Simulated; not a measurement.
# Phonon dispersion of VSe₂

A single layer of VSe₂ with a hexagonal cell, 3.2 Å from its lowest to its highest nuclei, a = 3.340 Å in the plane. The phonons were computed with PBE from force constants that density-functional perturbation theory gave on 6 × 6 × 1 wavevectors.

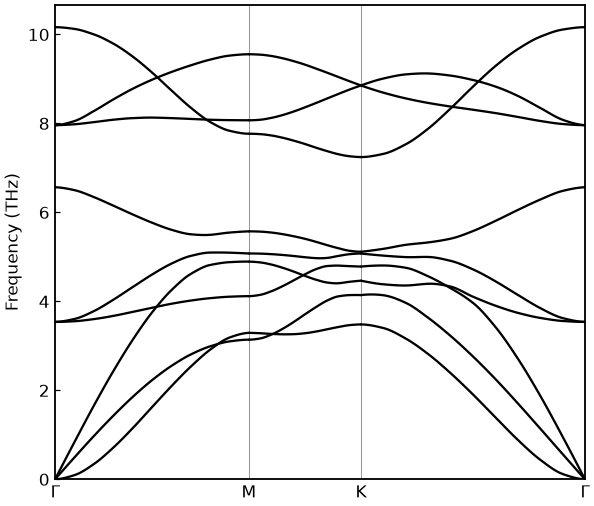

Nine branches are drawn, three for each of the three atoms of the primitive cell. The top of the dispersion is 10.16 THz, reached at Γ. Between 6.57 and 7.24 THz there are no modes; this gap parts the lower 6 branches from the upper 3 on these lines. The long-range electric field of polar modes is left out.

| point | frequencies (THz) |
| --- | --- |
| Γ | 0.00 (3×), 3.54 (2×), 6.57, 7.96 (2×), 10.16 |
| M | 3.14, 3.29, 4.12, 4.89, 5.08, 5.57, 7.77, 8.07, 9.55 |
| K | 3.48, 4.14, 4.46, 4.78, 5.08, 5.11, 7.24, 8.85 (2×) |

The run is spin-polarised and ferromagnetic; other magnetic orders weren't compared here.

The run (DFPT phonons, PBE, spin-polarised, VSe2, 3 atoms, k-mesh 12×12×1, cutoff 420 eV, q-mesh 6×6×1) took 16 min on 8 threads of Arm Neoverse V1, shared host.
